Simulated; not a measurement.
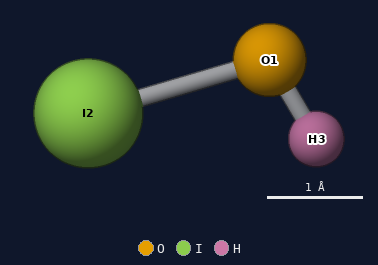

*The structure as given in the input (ball-and-stick view, seen on its broad side; atoms are numbered from 1 in the order of the input).*

Bond lengths as drawn: H–O 0.97 Å and I–O 1.99 Å.

# Frequency calculation of HIO

The run: frequency calculation of HIO (hypoiodous acid). Method and program: r2SCAN/def2-TZVP, RKS, core potentials def2-TZVP.

The geometry was optimised with r2SCAN/def2-TZVP. Figures and captions count atoms from 1; the log counts them from 0 in places.

The input:
```yaml
basis:
  gaussian:
    orbitals: def2-TZVP
crystal:
  periodic: [false, false, false]
  atoms:
    - {symbol: O, position_ang: [-0.383397, -0.475144, -0.258086]}
    - {symbol: I, position_ang: [1.252704, 0.134038, 0.700495]}
    - {symbol: H, position_ang: [-0.869317, 0.341106, -0.442399]}
hamiltonian:
  xc: {name: r2SCAN}
phonons:
  temperatures: {t_min: 298.15, t_max: 298.15, t_step: 1}
```

Machine: 1 thread of Intel Xeon @ 2.60GHz (Ice Lake), 24 GiB of memory available, shared host.

Command:
```bash
dft run molecule.yaml --threads 1 --pin off --max-ram 3480MiB --events-out events.jsonl --progress --plain --runs-dir runs
```

Log:
```
Functional definition: r2SCAN
  name "r2SCAN"
  parameter k0 = 0.174
  parameter k1 = 0.065
  parameter a1 = 4.9479
  exchange = r2scan_x(k0 = k0, k1 = k1, a1 = a1)
  correlation = r2scan_c
562 factors; their error is unknown
mean field evaluation 1: about -10161.0319 eV, gradient 5.6e1 eV
mean field evaluation 2: about -10125.7075 eV, gradient 1.3e2 eV
mean field evaluation 4: about -10166.3314 eV, gradient 8.1e0 eV
mean field evaluation 8: about -10166.4109 eV, gradient 2.9e-1 eV
mean field evaluation 16: about -10166.4110 eV, gradient 2.4e-5 eV
mean field -10166.41102394 eV, -373.6087140889 hartree, gradient 2.4e-5 eV, S^2 0.000000; 0 other end points of the search recorded, 0 dependent functions left out
the calculation of the forces begins
reference -10166.41103132 eV, -373.6087143601 hartree; 17, 17 occupied and 70, 70 virtual orbitals, 562 factors
these checks for a lower state are left out or cut short: stability, starts, cluster_reference, orbital_swaps, neighbouring_geometries, increment
562 factors; their error is unknown
mean field -10166.41092627 eV, -373.6087104995 hartree, gradient 2.2e-6 eV, S^2 0.000000; 0 other end points of the search recorded, 0 dependent functions left out
the calculation of the forces begins
reference -10166.41093365 eV, -373.6087107707 hartree; 17, 17 occupied and 70, 70 virtual orbitals, 562 factors
these checks for a lower state are left out or cut short: stability, starts, cluster_reference, orbital_swaps, neighbouring_geometries, increment
562 factors; their error is unknown
mean field evaluation 32: about -10166.4109 eV, gradient 2.2e-6 eV
mean field -10166.41092227 eV, -373.6087103527 hartree, gradient 2.2e-6 eV, S^2 0.000000; 0 other end points of the search recorded, 0 dependent functions left out
the calculation of the forces begins
reference -10166.41092965 eV, -373.6087106238 hartree; 17, 17 occupied and 70, 70 virtual orbitals, 562 factors
these checks for a lower state are left out or cut short: stability, starts, cluster_reference, orbital_swaps, neighbouring_geometries, increment
562 factors; their error is unknown
mean field -10166.41096174 eV, -373.6087118031 hartree, gradient 2.2e-6 eV, S^2 0.000000; 0 other end points of the search recorded, 0 dependent functions left out
the calculation of the forces begins
reference -10166.41096912 eV, -373.6087120742 hartree; 17, 17 occupied and 70, 70 virtual orbitals, 562 factors
these checks for a lower state are left out or cut short: stability, starts, cluster_reference, orbital_swaps, neighbouring_geometries, increment
562 factors; their error is unknown
mean field -10166.41096307 eV, -373.6087118519 hartree, gradient 2.2e-6 eV, S^2 0.000000; 0 other end points of the search recorded, 0 dependent functions left out
the calculation of the forces begins
reference -10166.41097044 eV, -373.6087121230 hartree; 17, 17 occupied and 70, 70 virtual orbitals, 562 factors
these checks for a lower state are left out or cut short: stability, starts, cluster_reference, orbital_swaps, neighbouring_geometries, increment
562 factors; their error is unknown
mean field -10166.41096101 eV, -373.6087117763 hartree, gradient 2.2e-6 eV, S^2 0.000000; 0 other end points of the search recorded, 0 dependent functions left out
the calculation of the forces begins
reference -10166.41096839 eV, -373.6087120474 hartree; 17, 17 occupied and 70, 70 virtual orbitals, 562 factors
these checks for a lower state are left out or cut short: stability, starts, cluster_reference, orbital_swaps, neighbouring_geometries, increment
562 factors; their error is unknown
mean field evaluation 64: about -10166.4110 eV, gradient 2.2e-6 eV
mean field -10166.41097109 eV, -373.6087121467 hartree, gradient 2.2e-6 eV, S^2 0.000000; 0 other end points of the search recorded, 0 dependent functions left out
the calculation of the forces begins
reference -10166.41097847 eV, -373.6087124178 hartree; 17, 17 occupied and 70, 70 virtual orbitals, 562 factors
these checks for a lower state are left out or cut short: stability, starts, cluster_reference, orbital_swaps, neighbouring_geometries, increment
562 factors; their error is unknown
mean field -10166.41102098 eV, -373.6087139799 hartree, gradient 2.2e-6 eV, S^2 0.000000; 0 other end points of the search recorded, 0 dependent functions left out
the calculation of the forces begins
reference -10166.41102835 eV, -373.6087142511 hartree; 17, 17 occupied and 70, 70 virtual orbitals, 562 factors
these checks for a lower state are left out or cut short: stability, starts, cluster_reference, orbital_swaps, neighbouring_geometries, increment
562 factors; their error is unknown
mean field -10166.41102024 eV, -373.6087139531 hartree, gradient 2.2e-6 eV, S^2 0.000000; 0 other end points of the search recorded, 0 dependent functions left out
the calculation of the forces begins
reference -10166.41102762 eV, -373.6087142242 hartree; 17, 17 occupied and 70, 70 virtual orbitals, 562 factors
these checks for a lower state are left out or cut short: stability, starts, cluster_reference, orbital_swaps, neighbouring_geometries, increment
562 factors; their error is unknown
mean field -10166.41097252 eV, -373.6087121992 hartree, gradient 2.2e-6 eV, S^2 0.000000; 0 other end points of the search recorded, 0 dependent functions left out
the calculation of the forces begins
reference -10166.41097989 eV, -373.6087124702 hartree; 17, 17 occupied and 70, 70 virtual orbitals, 562 factors
these checks for a lower state are left out or cut short: stability, starts, cluster_reference, orbital_swaps, neighbouring_geometries, increment
562 factors; their error is unknown
mean field evaluation 96: about -10166.4110 eV, gradient 2.2e-6 eV
mean field -10166.41096642 eV, -373.6087119752 hartree, gradient 2.2e-6 eV, S^2 0.000000; 0 other end points of the search recorded, 0 dependent functions left out
the calculation of the forces begins
reference -10166.41097380 eV, -373.6087122464 hartree; 17, 17 occupied and 70, 70 virtual orbitals, 562 factors
these checks for a lower state are left out or cut short: stability, starts, cluster_reference, orbital_swaps, neighbouring_geometries, increment
562 factors; their error is unknown
mean field -10166.41096719 eV, -373.6087120034 hartree, gradient 2.2e-6 eV, S^2 0.000000; 0 other end points of the search recorded, 0 dependent functions left out
the calculation of the forces begins
reference -10166.41097457 eV, -373.6087122745 hartree; 17, 17 occupied and 70, 70 virtual orbitals, 562 factors
these checks for a lower state are left out or cut short: stability, starts, cluster_reference, orbital_swaps, neighbouring_geometries, increment
562 factors; their error is unknown
mean field -10166.41096660 eV, -373.6087119818 hartree, gradient 2.2e-6 eV, S^2 0.000000; 0 other end points of the search recorded, 0 dependent functions left out
the calculation of the forces begins
reference -10166.41097398 eV, -373.6087122529 hartree; 17, 17 occupied and 70, 70 virtual orbitals, 562 factors
Total energy: -10166.41103132 eV, -373.6087143601 hartree
Atom 0 at    -0.383397    -0.475144    -0.258086 Å, force     0.000754     0.000388     0.000453 eV/Å
Atom 1 at     1.252704     0.134038     0.700495 Å, force    -0.001836    -0.000200    -0.001027 eV/Å
Atom 2 at    -0.869317     0.341106    -0.442399 Å, force     0.001082    -0.000189     0.000575 eV/Å
Dipole moment:    -0.028339     0.306668     0.015330 e Å
Vibrations: 589.72 1103.72 3773.72 cm⁻¹, zero-point energy 0.338921 eV
```

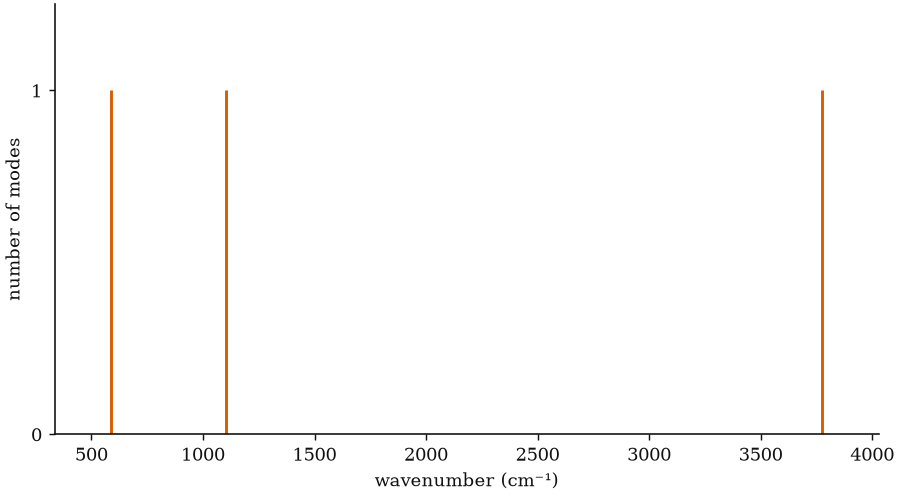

*Harmonic vibrational wavenumbers from the force constants; neighbouring modes closer than 14 cm⁻¹ are counted in one stick.*

3 modes from 590 to 3774 cm⁻¹, none imaginary.

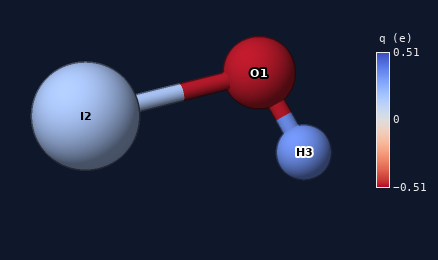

*Mulliken charges, as the colour of each atom (ball-and-stick view, seen at a tilt; atoms are numbered from 1 in the order of the input).*

By element: O −0.49, I +0.16 and H +0.33 e.

Results in brief:

- outcome: converged
- total energy: −373.608714 hartree
- basis functions: 87
- largest force: 0.002 eV/Å
- zero-point energy: 0.012455 hartree
- dipole moment: 1.48 D
- wavenumbers, lowest and highest: 590 and 3774 cm⁻¹
- wall time: 16 s
- peak memory: 0.14 GiB
